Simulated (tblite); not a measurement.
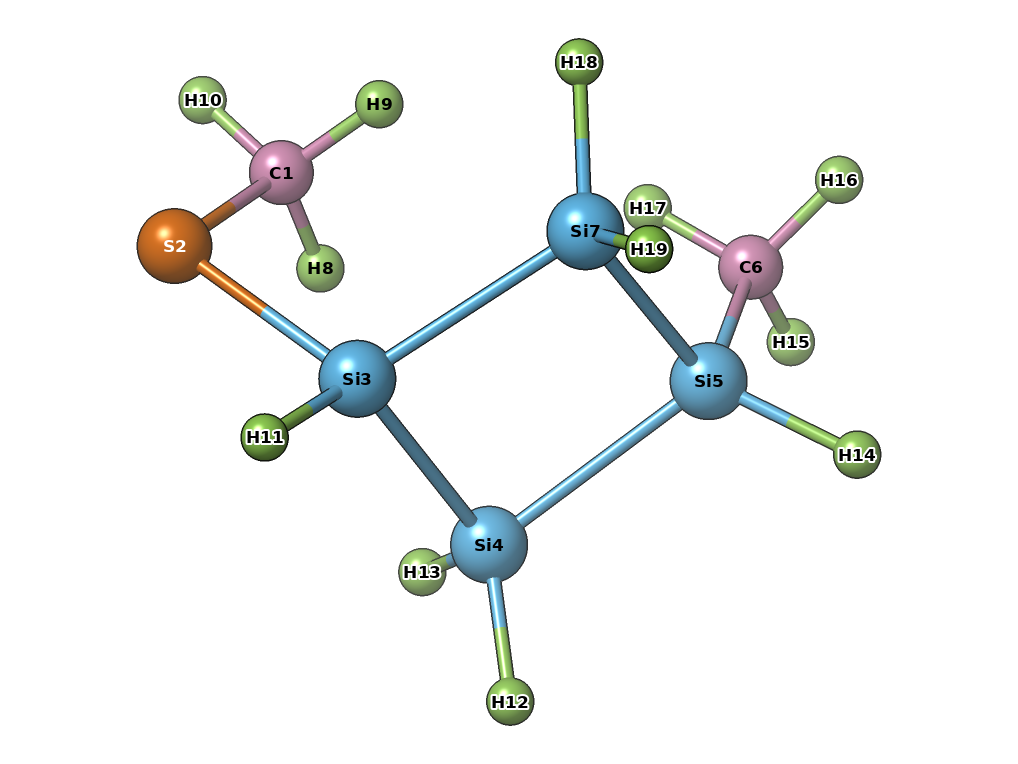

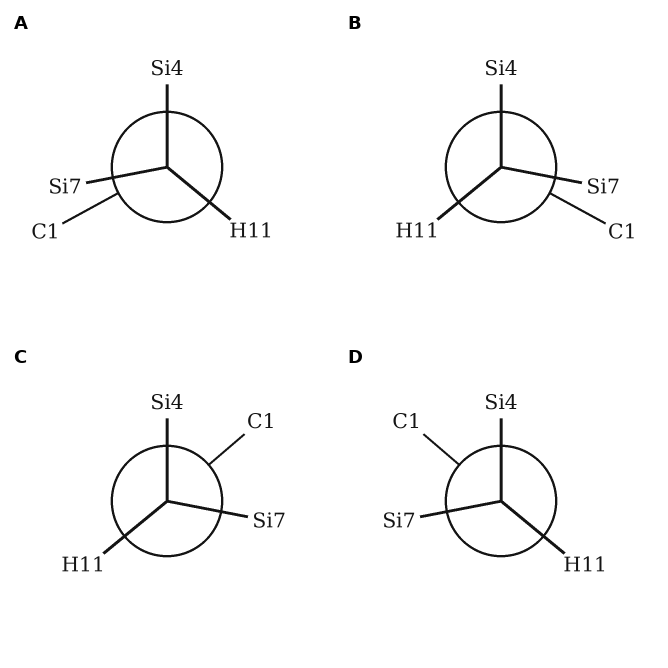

Distant atoms are faded towards the background colour. Bonds that would overlap in a projection are set slightly apart. The computed structure is the end point of a GFN2-xTB optimisation. A GFN2-xTB frequency run at this geometry shows a minimum.

Which Newman projection shows the view along Si3–S2, with Si3 in front?

Answer. D. The torsion angle Si4–Si3–S2–C1 is −49°, synclinal (gauche).

The GFN2-xTB harmonic vibrations run behind this (19 atoms in its input) took 2.1 s on one thread of Arm Neoverse N1, with a peak memory of 0.18 GiB. The host was shared with other jobs, which can slow a run.
